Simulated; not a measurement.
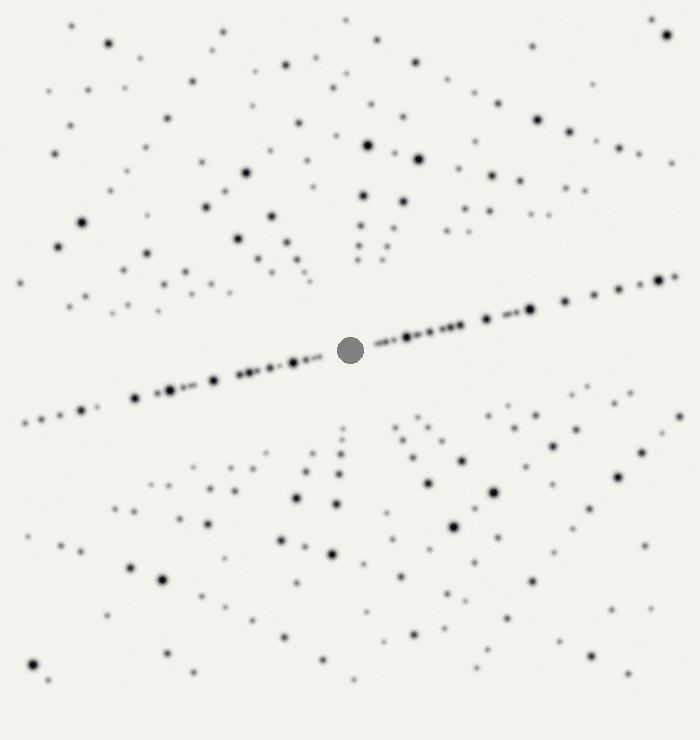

Simulated back-reflection Laue pattern (white X-rays, 0.45 to 2.2 Å, flat plate covering ±45° about the beam, kinematic intensities, seen from the source).

Which symmetry elements lie along the beam?

Answer. m: one mirror line.

The crystal is CmCl3, space group P6_3/m (No. 176), a = 7.55 Å, c = 4.17 Å (hexagonal axes). Structure: the geometry relaxed at fixed volume with the program, DFT PBE, scalar-relativistic, plane waves, PAW.

The direction [100] points towards the source.

Cost: the PBE fixed-volume relaxation behind this (8 atoms in its input) took 11 s of wall time on 8 threads of Arm Neoverse N1. The host was shared with other jobs. The program was a development build.
